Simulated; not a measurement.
# Soft modes of YI₃

YI₃, cubic, space group Pm3̄m (No. 221); a = 5.878 Å. The plot shows phonons computed with LDA by linear response on a 2 × 2 × 2 mesh of wavevectors (a plane-wave cutoff of 420 eV and 6 × 6 × 6 k-points), at the computed lattice constants.

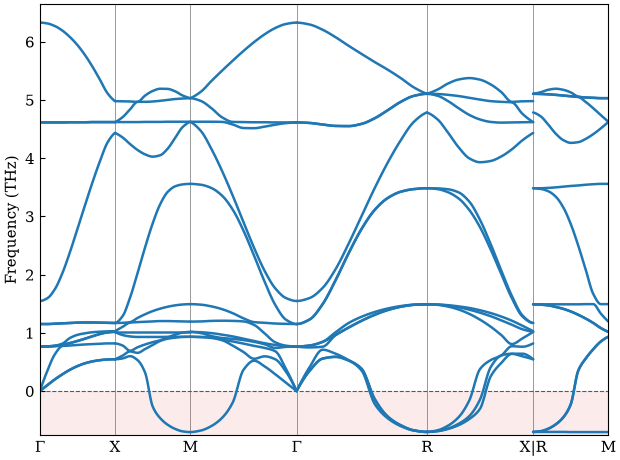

Imaginary frequencies are drawn below zero, as usual. Three branches dip below zero; the softest mode has 0.70i THz, at M and R. A static lattice of this kind isn't a minimum of the energy with LDA: displacing the atoms along the softest mode lowers it. In it I has 100 % of the kinetic energy. Interpolated over the whole Brillouin zone, roughly 5 % of the modes are imaginary. So small an imaginary frequency can change sign with the volume or the settings. Whether the structure survives at higher temperature isn't settled by this: that takes anharmonic calculations.

This is a hypothetical crystal: its structure was drawn up for calculations, not measured.

Cost of the run (DFPT phonons, LDA, YI3, 4 atoms, k-mesh 6×6×6, cutoff 420 eV, q-mesh 2×2×2): 3.1 min of wall time on 4 threads of Arm Neoverse V2, shared host.
